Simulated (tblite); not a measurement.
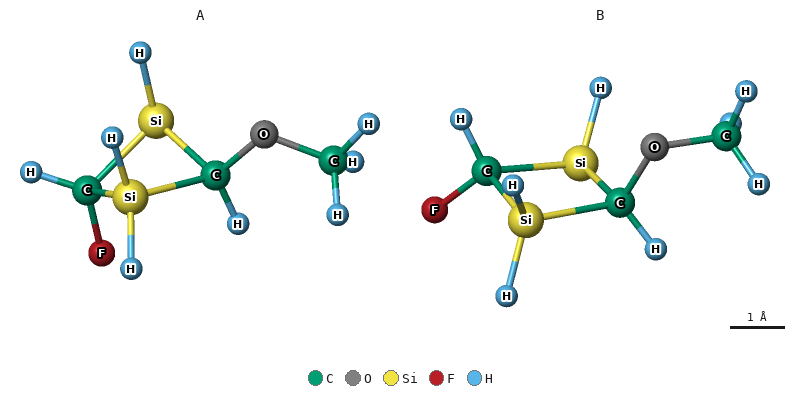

Two geometries of C$_{3}$H$_{8}$FOSi$_{2}$ (multiplicity 2), drawn at one scale. One is the start of a relaxation, the other its converged end. Style: ball-and-stick. Shown at a tilt.

Method: GFN2-xTB geometry optimisation, gas phase (tblite). 

Which of the two is the end point?

Answer. Structure B is the relaxed one. The atom that moves furthest after the best rigid fit is an H atom (1.81 Å). By element the largest moves are H 1.81 Å, F 1.50 Å, Si 0.97 Å, C 0.57 Å, O 0.41 Å. Some distances before and after: C–Si 1.857 → 1.954 Å, C–Si 1.891 → 1.936 Å, C–O 1.381 → 1.426 Å, C–H 1.114 → 1.089 Å. Among the angles between lasting bonds that change: F–C–H 116.7° → 104.5°, Si–C–Si 85.0° → 92.5°, F–C–Si 108.3° → 114.5°. Among other motions, torsion angles change about C–O by about 45°. After 135 geometry steps the energy has fallen by 18.7 kcal/mol. The run took 0.82 s on 1 thread of Arm Neoverse V2 (shared host).
